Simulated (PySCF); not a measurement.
Consider C2H3N3 (SMILES c1c[nH]nn1).

Input

```
{"job": {"kind": "uv", "xc": "wB97X-D", "basis": "def2-SVPD", "nstates": 8, "ntriplets": 3}, "charge": 0, "multiplicity": 1}
C     -1.060761     0.233515     0.052432
C      0.206146     0.705318    -0.197047
N      0.994502    -0.378758    -0.014952
N      0.256479    -1.432542     0.319856
N     -0.965369    -1.074737     0.361793
H     -2.002701     0.739590     0.029136
H      0.584382     1.666377    -0.472396
H      1.996379    -0.449350    -0.103388
```

Command:

```sh
OMP_NUM_THREADS=1 python probes_run.py task.json out
```

Geometry: GFN2-xTB.

These are results of wB97X-D/def2-SVPD, SCF density, gas phase in PySCF 2.14.0, not measurements.

> Predict the electron density and electron localisation function between the atoms.

N–N (1.27 Å): ρ at the midpoint is about 3 e/Å³; the ELF peaks at about 0.90 between the atoms; a covalent bond.
C–N (1.35 Å): ρ is about 2.4 e/Å³ halfway; the ELF peaks at about 0.90 between the atoms (localised, covalent bonding).
C–C (1.37 Å): the density is about 2.1 e/Å³ at the midpoint; the ELF peaks at about 0.95 between the atoms, as expected for a covalent bond.
N–H (1.01 Å): the density is about 3 e/Å³ at the midpoint; the ELF climbs to about 1 towards the hydrogen, as it does in any bond to H; an ordinary covalent bond to hydrogen.

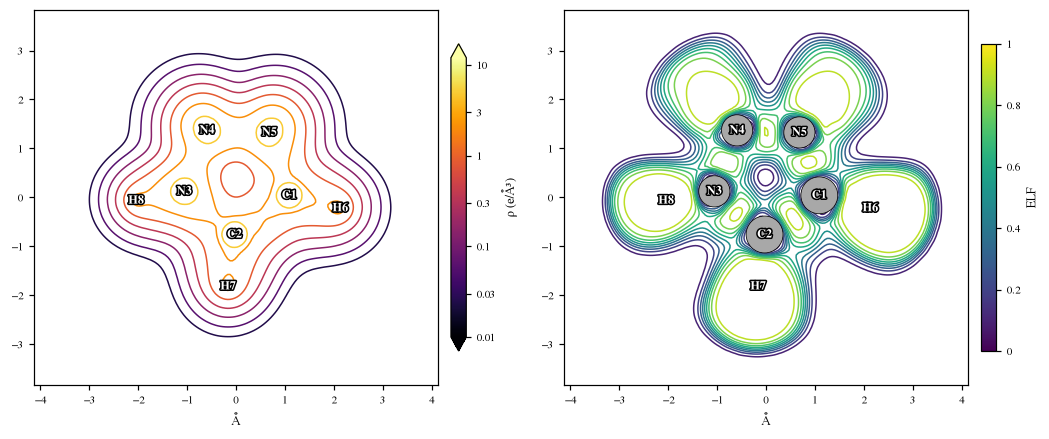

Computed electron density and electron localisation function on the molecular plane, in this order. Grey discs cover the atomic cores in the ELF map. 

Cost: the TDDFT wB97X-D/def2-SVPD run behind this (8 atoms in its input) took 9.4 s on one thread of Arm Neoverse V2, with a peak memory of 0.51 GiB. The host was shared, so the time is rough.
